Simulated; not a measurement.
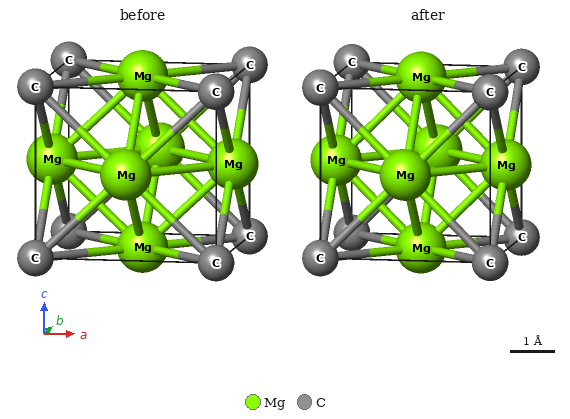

The structure of crystalline Mg$_{3}$C (a generated structure, set up in P4/mmm) (coarse preliminary run) before (left) and after (right) a relaxation, at one scale.

The picture is a ball-and-stick view of the cell of the calculation, seen slightly off an axis.

Level of theory: DFT PBE, scalar-relativistic, plane waves, PAW. (plane-wave cutoff 420 eV; k-point mesh 4 × 4 × 4; occupations gaussian; smearing width 0.1 eV; no spin polarisation; cell and atoms relaxed; force threshold 0.04 eV/Å; at most 70 steps)

Q: Summarise the run.

A: The energy falls by 48.5 meV per atom in 3 accepted moves (4 points after the start). All forces vanish by symmetry, so only the cell relaxes. The pressure goes from −5.79 to −0.04 GPa. At 1 point the geometry stayed and the basis and grid were re-selected for the new cell (energy shift of 0.5 meV per atom at most each time). No atom moves by more than 0.005 Å relative to the cell. The volume changes by −12.2 %, with a = b 4.200 → 3.945 Å (−6.1 %), c 3.963 → 3.943 Å (−0.5 %). Among the contacts that change: Mg–Mg 2.970 → 2.790 Å, C–Mg 2.970 → 2.790 Å, Mg–Mg 2.887 → 2.789 Å, C–Mg 2.887 → 2.789 Å. The space group (tolerance 0.01 Å) goes from P4/mmm (No. 123) to Pm-3m (No. 221).

Limits of the set-up: the k-point mesh may be coarse for a cell with partly filled bands.

Time and hardware: the PBE cell relaxation behind this (4 atoms in its input) took 4.5 s of wall time on one thread of Intel Xeon 6975P-C (Granite Rapids), with a peak memory of 0.38 GiB. Command: `dft run input.yaml --threads 1 --pin off --max-ram 2048MiB --backend cpu --events-out ev --progress --plain --runs-dir out`. The host was shared, so the time is rough. The program was a development build.
